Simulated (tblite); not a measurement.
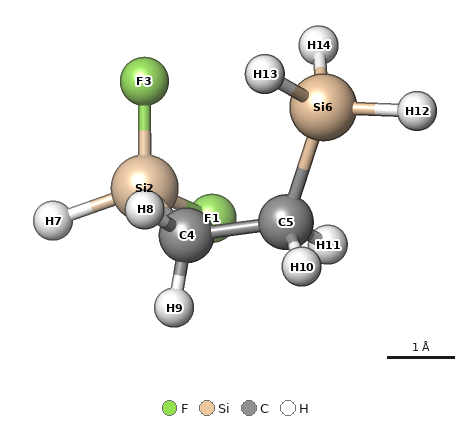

Figure 1. The structure (ball-and-stick view, seen at a tilt; atoms are numbered from 1 in the order of the input).

Polarizability calculation of C$_{2}$H$_{8}$F$_{2}$Si$_{2}$

The run: polarizability calculation of C$_{2}$H$_{8}$F$_{2}$Si$_{2}$, SMILES F[SiH](F)CC[SiH3]. Method and program: GFN1-xTB, U-SCC, ALPB solvent hexane (tblite 0.8.0).

### Input (calc.py)
```python
import json
import numpy as np
from tblite.interface import Calculator
from tblite.library import ffi
from rdkit import Chem
from rdkit.Chem import AllChem

rdmol = Chem.AddHs(Chem.MolFromSmiles('F[SiH](F)CC[SiH3]'))
AllChem.EmbedMolecule(rdmol, randomSeed=1784)
AllChem.MMFFOptimizeMolecule(rdmol, maxIters=200)
symbols = [a.GetSymbol() for a in rdmol.GetAtoms()]
numbers = np.array([a.GetAtomicNum() for a in rdmol.GetAtoms()])
positions = rdmol.GetConformer().GetPositions() / 0.529177210903

def dipole(field):
    xtb = Calculator("GFN1-xTB", numbers, positions, charge=0, uhf=0)
    xtb.set("verbosity", 0)
    xtb.set("accuracy", 0.01)
    xtb.add("spin-polarization", 1.0)
    xtb.add("alpb-solvation", "hexane")
    xtb.add("electric-field", ffi.new("double[3]", list(field)))
    return xtb.singlepoint()

F = 0.001  # field step, atomic units
sp = dipole([0.0, 0.0, 0.0])
alpha = np.array([(dipole(F * v).get('dipole') - dipole(-F * v).get('dipole')) / (2 * F) for v in np.eye(3)])
print(f"E = {sp.get('energy'):.8f} Eh")
print("polarizability tensor (bohr^3)")
for row in alpha:
    print("".join(f"{v:12.4f}" for v in row))
w = np.linalg.eigvalsh((alpha + alpha.T) / 2)
print("principal values", np.round(w, 3), " isotropic %.3f" % w.mean())
out = {k: np.asarray(sp.get(k)).tolist() for k in ("energy", "gradient", "charges", "dipole", "orbital-energies", "orbital-occupations")}
out.update(symbols=symbols, positions=(positions * 0.529177210903).tolist(), alpha=alpha.tolist())
json.dump(out, open("results.json", "w"))
```

Launched with:
```bash
python calc.py
```

### What the program printed
```
E = -22.69437988 Eh
polarizability tensor (bohr^3)
     64.4261      3.3098     -1.6434
      3.3096     58.3473      0.0161
     -1.6432      0.0161     55.4831
principal values [55.031 57.133 66.093]  isotropic 59.419
```

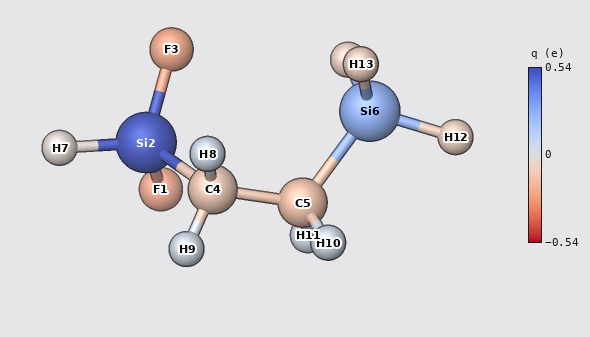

Figure 2. Mulliken charges, as the colour of each atom (ball-and-stick view, seen at a tilt; atoms are numbered from 1 in the order of the input). By element: F −0.24 to −0.23, Si +0.24 to +0.52, C −0.13 to −0.10 and H −0.08 to +0.06 e.

### Summary

```csv
quantity,value
outcome,converged
total energy,−22.694380 hartree
basis functions,50
largest force,0.861 eV/Å
HOMO,−11.65 eV
LUMO,−5.37 eV
dipole moment,2.75 D
hardware,"1 thread of Intel Xeon @ 2.50GHz (Skylake/Cascade Lake), 189 GiB of memory available, shared host"
wall time,0.98 s
peak memory,0.11 GiB
```
